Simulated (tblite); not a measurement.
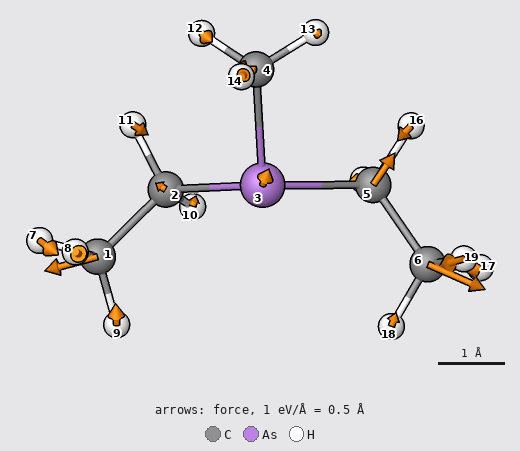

Starting geometry of C5H13As (charge +1, multiplicity 2) with the computed forces as orange arrows. A ball-and-stick model, seen at a tilt.

Theory: GFN2-xTB geometry optimisation, gas phase (tblite). 

What follows when this structure is relaxed?

Answer. It isn't relaxed: the largest force vector, on a C atom, is 1.97 eV/Å. The final displacements have little in common with the starting forces (cosine between the two patterns 0.16). Over 167 geometry steps the energy falls by 46.5 kJ/mol. The largest move after the best rigid fit is that of an H atom, 1.84 Å. By element the largest moves are H 1.84 Å, C 0.88 Å, As 0.39 Å. Among the contacts that change: C–H 1.128 → 1.090 Å, As–C 1.969 → 2.001 Å, As–C 1.990 → 1.958 Å, C–C 1.497 → 1.513 Å. Bond angles that change, for instance: As–C–H 112.8° → 104.0°, H–C–H 114.2° → 108.9°, As–C–H 107.1° → 102.9°. Among other motions, groups turn about As–C by about 65°, As–C by about 65°, As–C by about 40°.

Cost: the GFN2-xTB geometry optimisation behind this (19 atoms in its input) took 0.88 s of wall time on one thread of Arm Neoverse V2, with a peak memory of 0.18 GiB. The host was shared with other jobs, which can slow a run.
